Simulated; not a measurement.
# How bonds meet in amorphous Li₃PS₄

Amorphous Li₃PS₄ at 1.57 g/cm³. 112 atoms were held at 1500 K for 1 ps with the machine-learned potential MACE-MP-0b2 and cooled to 300 K within 6.6 ps, a quench that leaves the atoms little time to order. After that cell and atoms were relaxed with RPBE, which took the density from 1.93 to 1.57 g/cm³.

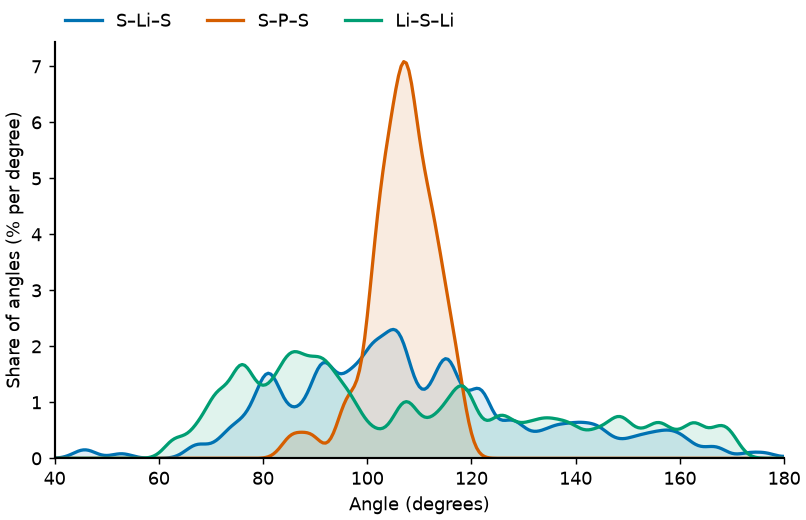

The S–Li–S angles average 108.7° with a standard deviation of 24.2°; 26 of the 42 Li atoms have four neighbours, 10 three and 6 five, counted to 3.2 Å. The S–P–S angles average 106.7° with a standard deviation of 6.3°; 8 of the 14 P atoms have three neighbours, 5 four and 1 two, counted to 2.7 Å. The Li–S–Li angles average 108.0° with a standard deviation of 29.4°. The curves are smoothed by 2°.

Unless a measurement is named, the values are calculated.

Cost of the run (cell relaxation, RPBE, Li3PS4, 112 atoms, k-mesh 1×1×1, cutoff 420 eV): 11 min of wall time on 4 threads of Arm Neoverse V1, shared host.
